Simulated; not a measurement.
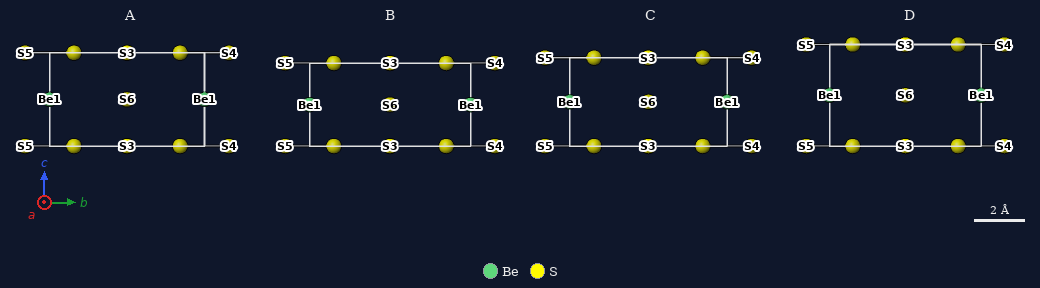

4 geometries from one relaxation of crystalline BeS₅ (a generated structure, set up in P4/mmm) (coarse preliminary run), in shuffled order. The picture is a ball-and-stick view of the cell of the calculation, seen along the a axis.

The calculation used DFT PBE, scalar-relativistic, plane waves, PAW. Set-up: plane-wave cutoff 420 eV; k-point mesh 4 × 4 × 4; occupations gaussian; smearing width 0.1 eV; no spin polarisation; cell and atoms relaxed; force threshold 0.04 eV/Å; at most 70 steps.

> Put them in the order of the run, from the start to the converged end.

D, A, C, B. They are steps 0, 4, 5, 8, at +61.1 meV per atom, +30.0 meV per atom, +12.8 meV per atom relative to the last. The largest moves relative to the cell, 0.012 Å, are those of S atoms. Be stays in place. The volume changes by −7.9 %, with a = b 6.072 → 6.445 Å (+6.1 %), c 4.065 → 3.322 Å (−18.3 %). Near-neighbour distances that change, for instance: S–S 1.856 → 1.947 Å. The space group stays P4/mmm (No. 123). After 7 accepted moves (8 points after the start) the energy has fallen by 61.1 meV per atom. The largest force component goes from 1.9 to 0.014 eV/Å. Pressure: 2.39 GPa at the start and 0.03 GPa at the end. At 1 point the geometry stayed and the basis and grid were re-selected for the new cell (energy shift of 0.1 meV per atom at most each time).

Limits of the set-up: the k-point mesh may be coarse for a cell with partly filled bands.

The PBE cell relaxation behind this (6 atoms in its input) took 36 s of wall time on one thread of Intel Xeon Platinum 8259CL (Skylake/Cascade Lake), with a peak memory of 0.46 GiB. Command: `dft run input.yaml --threads 1 --pin off --max-ram 2560MiB --backend cpu --events-out ev --progress --plain --runs-dir out`. The host was shared with other jobs. The program was a development build.
